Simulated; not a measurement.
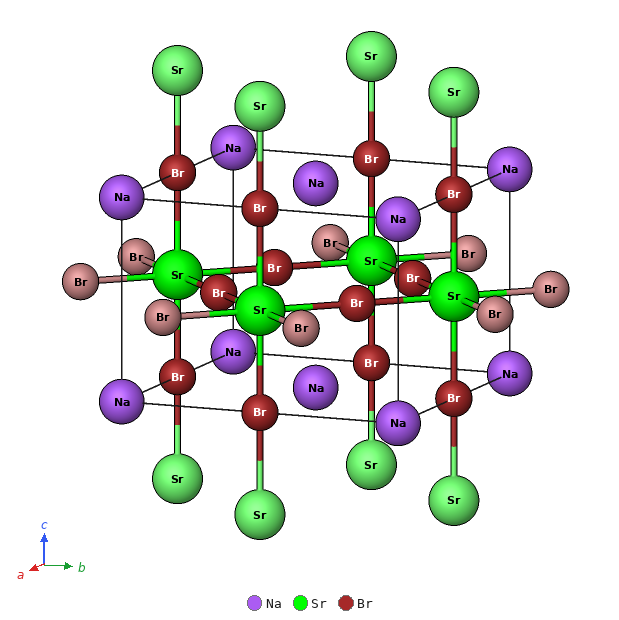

Crystal structure, ball-and-stick style, seen slightly off an axis. The parallelepiped is the conventional unit cell. Atoms of adjacent cells appear where they bond to atoms in the box, in fainter colours.

NaSrBr3, space group Cmmm (No. 65), a = 8.215 Å, b = 8.551 Å, c = 5.928 Å, α = 90.00°, β = 90.00°, γ = 90.00°. Provenance: a structure type filled with these elements by a generator (whether the compound takes this form wasn't checked). The cell was then strained or its atoms displaced on purpose. It went into a calculation with the program.

This one geometry was computed with an electronic-structure code (DFT, plane waves, PAW) at three levels of theory: PBE, HSE06 and r2SCAN. It was relaxed with r2SCAN and then strained.

> How does the band gap change with the level of theory?

PBE: a gap of 2.96 eV, indirect; r2SCAN: a gap of 3.69 eV, indirect; HSE06: a gap of 4.07 eV, indirect.

> Collect the results in a table.

| level | cutoff (eV) | k-mesh of the run's cell | gap (eV) | pressure (GPa) |
| --- | --- | --- | --- | --- |
| PBE | 420 | 4×4×4 | 2.96 | 0.3 |
| HSE06 | 420 | 4×4×4 | 4.07 | 0.1 |
| r2SCAN | 500 | 4×4×4 | 3.69 | 0.0 |

Gaps are taken on the k-mesh, the band path or extra points of each run.

Wall time of the runs with 5 atoms in the input: PBE single point, 3 s; r2SCAN single point, 6.6 s; HSE06 single point, 1.9 min. They ran on 4 threads of Arm Neoverse V1. This isn't a like-for-like benchmark. The hosts were shared, so the times are rough. The program was a development build.
